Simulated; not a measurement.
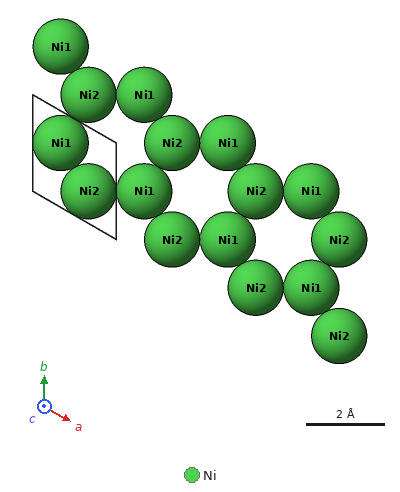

Figure 1. The structure (spheres-only view of the cell of the calculation, repeated 4 × 2 × 1, along the c axis; atoms are numbered from 1 in the order of the input).

Band-structure calculation of Ni

The run: band-structure calculation of Ni (P6₃/mmc, 2 atoms in the cell). Method and program: DFT, PBE, PAW with the program's default frozen-core files, scalar-relativistic, no spin polarisation.

It belongs to a series of runs on one base structure; here: volume scaled by 1, PAW files. Figures and captions count atoms from 1; the log counts them from 0 in places.

### Input
```yaml
crystal:
  lattice:
    - [2.4773344256, 0.0, 0.0]
    - [-1.2386672128, 2.1454345462, 0.0]
    - [0.0, 0.0, 4.0897909031]
  atoms:
    - { symbol: Ni, position: [0.3333333333, 0.6666666667, 0.25] }
    - { symbol: Ni, position: [0.6666666667, 0.3333333333, 0.75] }
kpoints:
  mp_grid: { grid: [17, 17, 10] }
  band_path:
    path:
      - [0.0, 0.0, 0.0]
      - [0.5, 0.0, 0.0]
      - [0.3333333333, 0.3333333333, 0.0]
      - [0.0, 0.0, 0.0]
      - [0.0, 0.0, 0.5]
      - [0.5, 0.0, 0.5]
      - [0.3333333333, 0.3333333333, 0.5]
      - [0.0, 0.0, 0.5]
      - [0.5, 0.0, 0.5]
    npoints: 8
scf:
  occupations: { method: fermi_dirac, width: 0.05 }
hamiltonian:
  xc: pbe
  pseudopotentials: { kind: paw }
output:
  forces: true
  stress: true
  eigenvalues: true
  populations: true
  dos: { projected: true, de: 0.2, e_range: [-14, 8] }
  write_density: true
  write_potential: true
  elf: true
  volumetric_format: npy
```

Run as:
```bash
dft run input.yaml --threads 1 --pin off --max-ram 2048MiB --backend cpu --events-out ev --progress --plain --runs-dir out
```

### Log
```
Engine: dft, x86_64-unknown-linux-gnu
Pseudopotentials: kind: paw
Pseudopotential: Ni, paw, valence charge 18, recommended cutoff 420 eV (normal), Ni.paw
Functional definition: PBE
  parameter kappa = 0.804
  parameter beta = 0.06672455060314922
  exchange = pbe_x(kappa = kappa, mu = beta*pi^2/3)
  correlation = pbe_c(beta = beta)
Crystal: 2 atoms, lattice volume = 21.737 Å³
Basis set: ecut = 420 eV, 391 PW (Γ), exchange–correlation on 36×36×60 points (8 copies of the dense FFT grid, shifted against one another)
Bands: 22, of which v1, the nominal top of the filled ones, is band 18 counted from 1 (17 counted from 0)
Symmetry: 24 space group operations
Space group: P63/mmc (ITA 194), of the structure as read, at distance tolerance 2.8e-5 Å
k-points: 198 of 2890
Non-local potential: Ni, projectors of the file, l = 0: 3, l = 1: 2, l = 2: 3, l = 3: 1
PAW form: soft (Blöchl's): semilocal exchange-correlation on the pseudo side does not see the compensation charge
PAW one-centre angular grid: Ni, 590 points (default); XC on 64 Gauss nodes
Initial density: superposition of atomic densities (neutral atoms: chi_scale 0, normalization atom), corrected by the library's trained network
Initial wavefunctions: pseudopotential atomic-orbital guess
Functional: x = pbe(κ = 0.804, μ = 0.2195149727645171), c = pbe(β = 0.06672455060314922)
SCF iter   1: F=—  HF=-11679.300313 eV  |F-HF|=—  |Δ(HF+E_count)|=         —  Δρ=6.94e-3  dr2=1.89e-3  ethr=1.77e-3  ⟨swp⟩=5.2  Hψ=16347  notcnv=0
preconditioner: auto → none  [metal: Δε(μ)=0.000 eV  Ē_g=8.420 eV  σ=0.050 eV  W_gap=0.00  n_scr=8 (ndim 8)  ℏωp=35.6 eV  f_vac=0.000  D(μ)=8.25/eV (n_scr^D=208)  sad-step TF]
SCF iter   2: F=—  HF=-11679.300270 eV  |F-HF|=—  |Δ(HF+E_count)|=   4.29e-5  Δρ=1.73e-3  dr2=1.59e-4  ethr=5.25e-6  ⟨swp⟩=2.1  Hψ=8951  notcnv=0
SCF iter   3: F=—  HF=-11679.300392 eV  |F-HF|=—  |Δ(HF+E_count)|=   1.22e-4  Δρ=7.40e-4  dr2=2.32e-5  ethr=4.42e-7  ⟨swp⟩=2.2  Hψ=6447  notcnv=0
SCF iter   4: F=—  HF=-11679.300419 eV  |F-HF|=—  |Δ(HF+E_count)|=   2.72e-5  Δρ=1.31e-4  dr2=1.20e-6  ethr=6.45e-8  ⟨swp⟩=2.3  Hψ=5924  notcnv=0
iter 5 did not close the SCF: its close was put off for the readings that it lacked (scf_convergence_deferred on its scf_iter line)
SCF iter   5: F=-11679.300420 eV  HF=-11679.300420 eV  |F-HF|=1.78e-8  |Δ(HF+E_count)|=   8.80e-7  Δρ=3.00e-5  dr2=3.83e-8  ethr=3.32e-9  ⟨swp⟩=2.0  Hψ=6497  notcnv=0
SCF iter   6: F=-11679.300420 eV  HF=-11679.300420 eV  |F-HF|=1.71e-10  |Δ(HF+E_count)|=   2.77e-8  Δρ=1.93e-6  dr2=1.95e-10  ethr=1.06e-10  ⟨swp⟩=6.1  Hψ=27538  notcnv=0
SCF 1 converged in 6 iterations: F = -11679.300420 eV  dr2 = 1.95e-10
  greatest PAW one-centre occupation: 1.000 electrons in one spin orbital (limit 2), on the Ni atom at site 1 (counted from 0), in its partial waves of l = 1
```

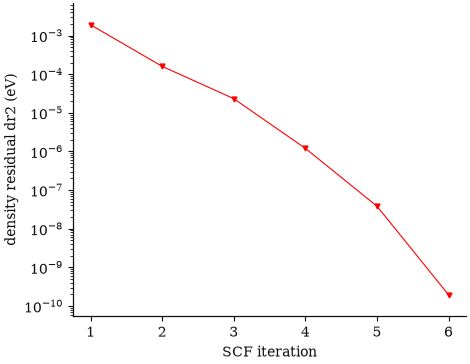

Figure 2. Convergence of the self-consistent field: density residual dr2 against the SCF iteration. The residual falls at every step.

```
NSCF: frozen V_eff on 65 k-points
SCF converged after 6 iterations
Free energy (F): -11679.300420 eV
Harris-Foulkes:  -11679.300420 eV  (|F-HF|=1.71e-10)
Internal energy: -11679.235468 eV  (E = F + TS)
E sigma→0 (E₀):  -11679.267944 eV
Entropy (-TS):   -0.064951 eV (-32.476 meV/atom)
Fermi energy:    18.026177 eV
--- Per-component energies (eV) ---
  E_band       = -565.992416
  E_kinetic    = 564.799496
  E_local      = -6874.259155  (includes V_loc(G=0)·N_el)
  E_nonlocal   = 1272.029016
  E_hartree    = 2870.822308
  E_xc         = -169.558465
  E_vxc        = -218.646086  (∫ρ·V_xc dr)
  E_paw        = -3259.987331  (= ΣΔE_a)
  E_vpaw       = -1051.562290  (= ΣTr[D̂ρ^β])
  E_aug_tail   = 0.001134  (compensation charges beyond the density's cutoff)
  E_ewald      = -6083.082470
  E_smearing   = -0.064951  (= −TS)
  E_closure    = -0.000000  (closes the sum)
  Σ components = -11679.300420   (vs F -11679.300420, Δ=0.00e0)
--- Forces (eV/Å), atoms counted from 1 ---
  atom   1  Ni     0.00000000     0.00000000     0.00000000
  atom   2  Ni     0.00000000    -0.00000000     0.00000000
  max |Σ_I F_I| component: 1.85e-17 eV/Å
--- Stress (GPa, compression-positive) ---
        0.012090       0.000000       0.000000
       -0.000000       0.012090       0.000000
        0.000000       0.000000      -0.005146
  P = ⅓ Tr σ = 0.0063 GPa (0.063 kbar)
--- Band table (eV; the first three rows and the last of 198) ---
  k-point 0: bands = ["-84.9999", "-84.9673", "-45.4582", "-45.3107", "-45.3107", "-45.2804", "-45.2804", "-45.2413", "9.0547", "13.5175", "16.1147", "16.2127", "16.2127", "16.4852", "16.4852", "16.9389", "16.9389", "17.6726", "17.8900", "17.8900", "23.8909", "40.6588"]
  k-point 1: bands = ["-84.9991", "-84.9681", "-45.4529", "-45.3099", "-45.3099", "-45.2812", "-45.2812", "-45.2467", "9.1514", "13.4564", "16.0909", "16.1941", "16.1941", "16.4632", "16.4632", "16.9883", "16.9883", "17.3308", "17.8833", "17.8833", "24.4730", "40.6262"]
  k-point 2: bands = ["-84.9968", "-84.9704", "-45.4377", "-45.3078", "-45.3078", "-45.2833", "-45.2833", "-45.2622", "9.4383", "13.2326", "16.0239", "16.1578", "16.1578", "16.4038", "16.4038", "16.6447", "17.1140", "17.1140", "17.8588", "17.8588", "25.9167", "39.6954"]
  k-point 197: bands = ["-84.9568", "-84.9568", "-45.4523", "-45.4523", "-45.4144", "-45.4144", "-45.2951", "-45.2951", "14.8233", "14.8233", "15.1896", "15.1896", "15.7160", "15.7160", "16.8648", "16.8648", "17.9386", "17.9386", "23.4282", "23.4282", "25.5129", "25.5129"]
--- Löwdin populations: 2 sites ---
  site symbol       q [e]
     0     Ni     17.7847
     1     Ni     17.7847
  spilling = 0.011959 (of n_electrons = 36.000000)
```

### File dos.tsv
```
# E-E_F[eV]	g_bin_mean(E)[states/eV]	N(E)
# format = dft-dos/2
# fermi_ev = 18.026177
# fermi_mp_grid = 17 17 10
# fermi_mp_shift = 0 0 0
# tetrahedron_fermi_ev = 18.014788
# g_bin_mean(E): the states in a bin one row spacing wide, centred on E, divided by that spacing. States that the method places at a single energy (under output.dos.method: tetrahedron, those of a tetrahedron whose four corners have one energy) are counted whole in the row whose bin holds that energy (on the edge of two bins, in the lower row). The sum of g_bin_mean over a run of rows, times the row spacing, is the number of states from half a spacing under the first of them to half a spacing over the last (a plain sum, not the trapezoid rule).
-14.000000	0.000000e0	1.600000e1
-13.800000	0.000000e0	1.600000e1
-13.600000	0.000000e0	1.600000e1
-13.400000	0.000000e0	1.600000e1
-13.200000	0.000000e0	1.600000e1
-13.000000	0.000000e0	1.600000e1
-12.800000	0.000000e0	1.600000e1
-12.600000	0.000000e0	1.600000e1
-12.400000	0.000000e0	1.600000e1
-12.200000	0.000000e0	1.600000e1
-12.000000	0.000000e0	1.600000e1
-11.800000	0.000000e0	1.600000e1
-11.600000	0.000000e0	1.600000e1
-11.400000	0.000000e0	1.600000e1
-11.200000	0.000000e0	1.600000e1
-11.000000	0.000000e0	1.600000e1
-10.800000	0.000000e0	1.600000e1
-10.600000	0.000000e0	1.600000e1
-10.400000	0.000000e0	1.600000e1
-10.200000	0.000000e0	1.600000e1
-10.000000	0.000000e0	1.600000e1
-9.800000	0.000000e0	1.600000e1
-9.600000	0.000000e0	1.600000e1
-9.400000	0.000000e0	1.600000e1
-9.200000	0.000000e0	1.600000e1
-9.000000	1.768627e-3	1.600000e1
-8.800000	4.563183e-2	1.600408e1
-8.600000	7.834385e-2	1.601649e1
-8.400000	9.849501e-2	1.603451e1
-8.200000	1.197742e-1	1.605626e1
-8.000000	1.375544e-1	1.608220e1
-7.800000	1.528990e-1	1.611119e1
-7.600000	1.711109e-1	1.614352e1
-7.400000	1.874931e-1	1.617952e1
-7.200000	2.030900e-1	1.621851e1
-7.000000	2.206117e-1	1.626084e1
-6.800000	2.392332e-1	1.630681e1
-6.600000	2.584111e-1	1.635655e1
-6.400000	2.791167e-1	1.641026e1
-6.200000	3.017030e-1	1.646827e1
-6.000000	3.281665e-1	1.653116e1
-5.800000	3.592545e-1	1.659977e1
-5.600000	3.955565e-1	1.667507e1
-5.400000	4.409562e-1	1.675850e1
-5.200000	4.967216e-1	1.685187e1
-5.000000	5.784701e-1	1.695849e1
-4.800000	7.057841e-1	1.708544e1
-4.600000	9.357652e-1	1.724574e1
-4.400000	1.561384e0	1.747637e1
-4.200000	1.854346e0	1.784907e1
-4.000000	1.940081e0	1.821575e1
-3.800000	2.615987e0	1.867936e1
-3.600000	2.856957e0	1.921048e1
-3.400000	3.341691e0	1.988460e1
-3.200000	2.971376e0	2.045440e1
-3.000000	3.502499e0	2.110739e1
-2.800000	4.707321e0	2.193599e1
-2.600000	4.491325e0	2.294496e1
-2.400000	2.164262e0	2.354163e1
-2.200000	3.600694e0	2.397463e1
-2.000000	6.112006e0	2.508992e1
-1.800000	6.170292e0	2.629962e1
-1.600000	6.149071e0	2.745077e1
-1.400000	6.422710e0	2.886773e1
-1.200000	4.002090e0	2.983724e1
-1.000000	3.933469e0	3.064658e1
-0.800000	3.821043e0	3.139998e1
-0.600000	3.899781e0	3.217967e1
-0.400000	4.928024e0	3.302138e1
-0.200000	7.620141e0	3.424223e1
0.000000	8.920564e0	3.612333e1
0.200000	1.043499e0	3.697620e1
0.400000	8.120263e-1	3.715875e1
0.600000	7.373706e-1	3.730992e1
0.800000	7.432505e-1	3.745666e1
1.000000	7.410961e-1	3.760728e1
1.200000	7.085034e-1	3.775144e1
1.400000	6.811960e-1	3.789128e1
1.600000	6.381044e-1	3.802250e1
1.800000	6.245625e-1	3.814987e1
2.000000	5.585613e-1	3.826712e1
2.200000	5.339698e-1	3.837616e1
2.400000	5.153464e-1	3.848099e1
2.600000	4.982460e-1	3.858237e1
2.800000	4.888692e-1	3.868068e1
3.000000	4.904702e-1	3.877887e1
3.200000	4.726067e-1	3.887533e1
3.400000	4.746603e-1	3.896928e1
3.600000	5.002983e-1	3.906702e1
3.800000	4.768717e-1	3.916478e1
4.000000	4.841942e-1	3.926090e1
4.200000	4.301857e-1	3.935255e1
4.400000	3.989849e-1	3.943592e1
4.600000	3.789763e-1	3.951348e1
4.800000	3.729059e-1	3.958803e1
5.000000	4.236954e-1	3.967248e1
5.200000	3.496152e-1	3.974623e1
5.400000	2.785759e-1	3.981144e1
5.600000	2.068512e-1	3.985775e1
5.800000	1.708242e-1	3.989510e1
6.000000	1.810454e-1	3.992894e1
6.200000	1.954045e-1	3.996684e1
6.400000	2.635232e-1	4.001292e1
6.600000	2.240949e-1	4.006228e1
6.800000	2.180271e-1	4.010629e1
7.000000	2.211612e-1	4.014969e1
7.200000	3.488426e-1	4.019898e1
7.400000	6.378149e-1	4.030128e1
7.600000	8.518372e-1	4.045044e1
7.800000	8.940602e-1	4.062990e1
8.000000	8.376387e-1	4.080478e1
```

### File rho_z.tsv
```
# z_ang	rho[e/angstrom^3]
# format = dft-planar-average/11
# lattice	2.477334426	0.000000000	0.000000000
# lattice	-1.238667213	2.145434546	0.000000000
# lattice	0.000000000	0.000000000	4.089790903
# sites	2
# site	28	0.000000000	1.430289697	1.022447726
# site	28	1.238667213	0.715144849	3.067343177
0.000000	2.861764e-1
0.136326	3.062171e-1
0.272653	3.911027e-1
0.408979	6.137338e-1
0.545305	1.110988e0
0.681632	2.051195e0
0.817958	3.370122e0
0.954285	4.434730e0
1.090611	4.434730e0
1.226937	3.370122e0
1.363264	2.051195e0
1.499590	1.110988e0
1.635916	6.137338e-1
1.772243	3.911027e-1
1.908569	3.062171e-1
2.044895	2.861764e-1
2.181222	3.062171e-1
2.317548	3.911027e-1
2.453875	6.137338e-1
2.590201	1.110988e0
2.726527	2.051195e0
2.862854	3.370122e0
2.999180	4.434730e0
3.135506	4.434730e0
3.271833	3.370122e0
3.408159	2.051195e0
3.544485	1.110988e0
3.680812	6.137338e-1
3.817138	3.911027e-1
3.953465	3.062171e-1
```

### File v_z.tsv
```
# z_ang	v_es[eV]	v_tot[eV]
# format = dft-planar-average/11
# xc	pbe
# density_cutoff_ev	1680
# datasets	Ni=:simpson_from_first_knot:soft
# lattice	2.477334426	0.000000000	0.000000000
# lattice	-1.238667213	2.145434546	0.000000000
# lattice	0.000000000	0.000000000	4.089790903
# sites	2
# site	28	0.000000000	1.430289697	1.022447726
# site	28	1.238667213	0.715144849	3.067343177
0.000000	1.794211e1	7.454687e0
0.136326	1.728656e1	6.617666e0
0.272653	1.500943e1	3.815245e0
0.408979	1.123512e1	-7.556519e-1
0.545305	6.751560e0	-6.141787e0
0.681632	2.481292e0	-1.124476e1
0.817958	-7.985553e-1	-1.517264e1
0.954285	-2.574809e0	-1.730540e1
1.090611	-2.574809e0	-1.730540e1
1.226937	-7.985553e-1	-1.517264e1
1.363264	2.481292e0	-1.124476e1
1.499590	6.751560e0	-6.141787e0
1.635916	1.123512e1	-7.556519e-1
1.772243	1.500943e1	3.815245e0
1.908569	1.728656e1	6.617666e0
2.044895	1.794211e1	7.454687e0
2.181222	1.728656e1	6.617666e0
2.317548	1.500943e1	3.815245e0
2.453875	1.123512e1	-7.556519e-1
2.590201	6.751560e0	-6.141787e0
2.726527	2.481292e0	-1.124476e1
2.862854	-7.985553e-1	-1.517264e1
2.999180	-2.574809e0	-1.730540e1
3.135506	-2.574809e0	-1.730540e1
3.271833	-7.985553e-1	-1.517264e1
3.408159	2.481292e0	-1.124476e1
3.544485	6.751560e0	-6.141787e0
3.680812	1.123512e1	-7.556519e-1
3.817138	1.500943e1	3.815245e0
3.953465	1.728656e1	6.617666e0
```

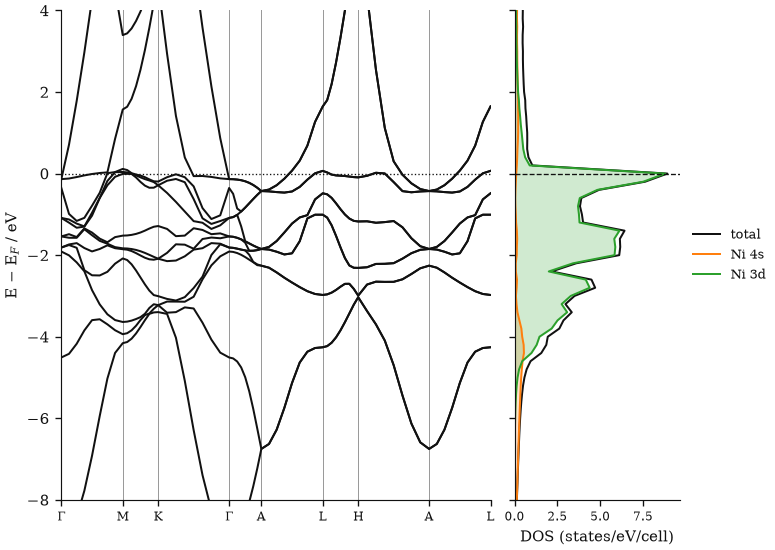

Figure 3. Band structure along Γ–M–K–Γ–A–L–H–A–L and density of states (projected on Löwdin-orthogonalised atomic shells), with energies from the Fermi level. Bands cross the Fermi level: a metal at this level of theory.

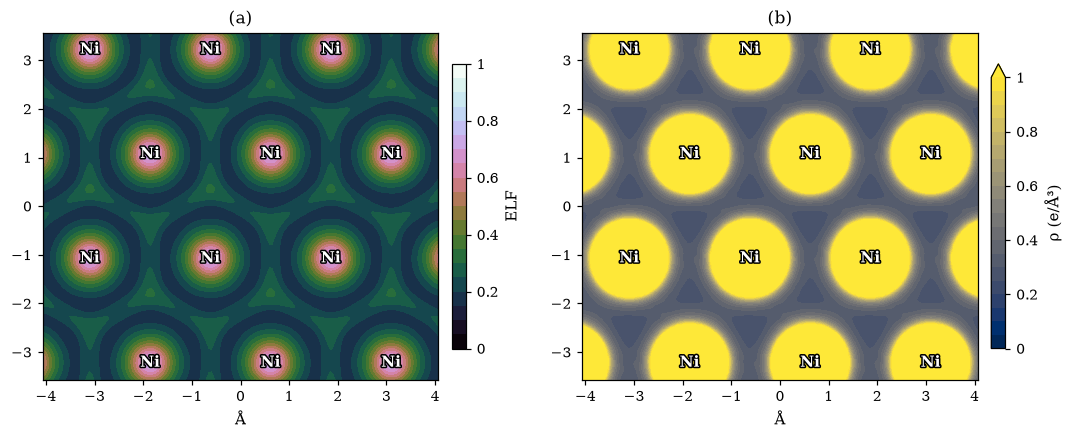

Figure 4. (a) ELF; (b) valence pseudo-density on the (001) plane of the conventional cell. The section cuts through Ni sites. Ni–Ni (2.48 Å): ρ at the midpoint is about 0.34 e/Å³; the ELF is about 0.25 at the midpoint (no shared electron pair). Away from the nuclei the density in this plane falls to 0.26 e/Å³ at its lowest. The strong features right at Ni lie inside the PAW spheres (semicore, d or f shells) and say nothing about bonding. The fields are those of the smooth PAW valence density.

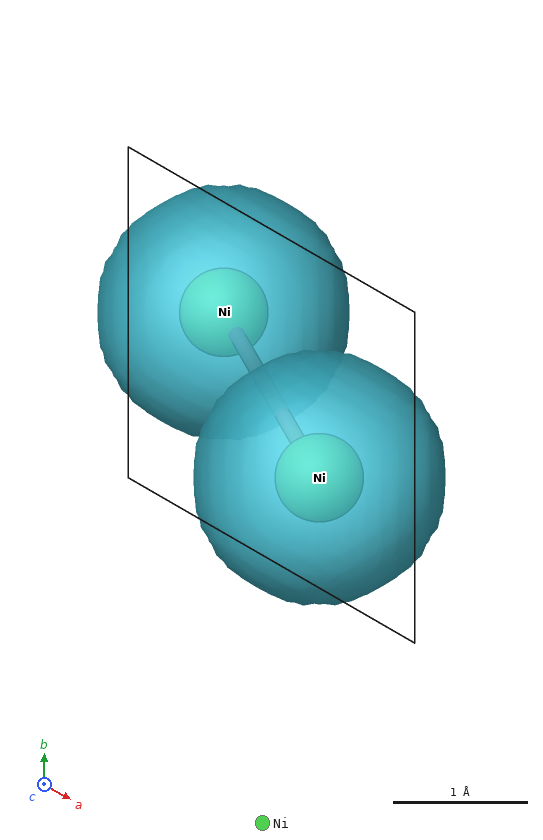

Figure 5. Isosurface of the valence charge density (pseudo) at 0.5 e/Å³ (cyan), seen along the c axis. Sticks mark near contacts. The outline is the cell set on symmetry axes. At this value the density breaks into separate islands; it holds about 85 % of the electrons treated as valence (semicore included). It is pinched off along the Ni–Ni (2.48 Å) contacts. On the grid the lowest density along these lines, outside the cores, is 0.32 e/Å³ (Ni–Ni, 2.48 Å).

### Summary

- outcome: converged
- space group (tolerance 0.01 Å): P6₃/mmc (194)
- electrons treated: 36
- free energy: −11679.3004 eV
- Fermi energy: 18.026 eV
- pressure: 0.01 GPa
- electronic character: metal
- largest force (length of the vector): under 0.001 eV/Å
- hardware: 1 thread of Intel Xeon (Sapphire Rapids), 64 GiB of memory available, shared host
- wall time: 5 s
- peak memory: 0.4 GiB

### Notes

The run has no spin polarisation, so a magnetic state may lie lower.
